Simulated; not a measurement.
System: BaMn₂Ni₂O₈, space group R-3 (No. 148), 13 atoms in the cell, a structure borrowed from another compound.

Space group R-3:H (No. 148). a = 5.107 Å, b = 5.107 Å, c = 22.639 Å, α = 90.00°, β = 90.00°, γ = 120.00°
```csv
atom,site,symmetry,x,y,z
Ba,3a,-3.,0.0000,0.0000,0.0000
Mn,6c,3.,0.3333,0.6667,0.2421
Ni,6c,3.,0.6667,0.3333,0.1636
O,6c,3.,0.3333,0.6667,0.3160
O,18f,1,0.3207,0.3293,0.1138
```

DFT with PBE, PAW plane waves, Ueff = 4.03 eV on Mn d; Ueff = 2.61 eV on Ni d, spin-polarised, 4×4×3 k mesh, 420 eV cutoff, Methfessel-Paxton smearing of 0.016 eV.

What Bader charges does it give?

The Bader charges are Mn +1.85 e, Ba +1.65 e, Ni +1.27 e and O from −1.01 to −0.90 e. Summed over the cell, Mn gives up most (3.7 e) and O takes most (7.9 e). Ba has the largest basins, 24.7 Å³ on average, and Mn the smallest, 8.4 Å³.

The structure was built from a prototype or by substitution, so it need not be a known phase. The atoms aren't at rest in this cell (largest force 0.7 eV/Å), so the relaxed material can differ. Some starting moments didn't survive the run.

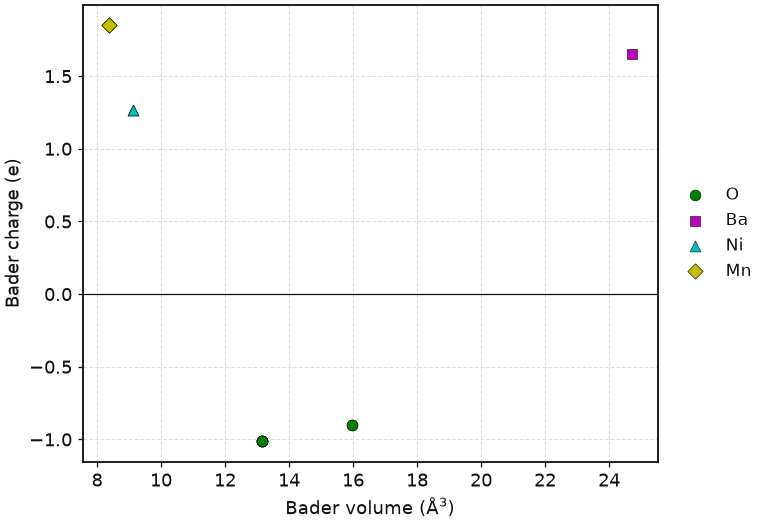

Bader charges of the atoms (positive: electrons lost), against the volumes of their basins.

Cost: the run behind this (13 atoms in its input) took 3.8 min (wall time) on 2 threads (processor not recorded). The program was a development build.
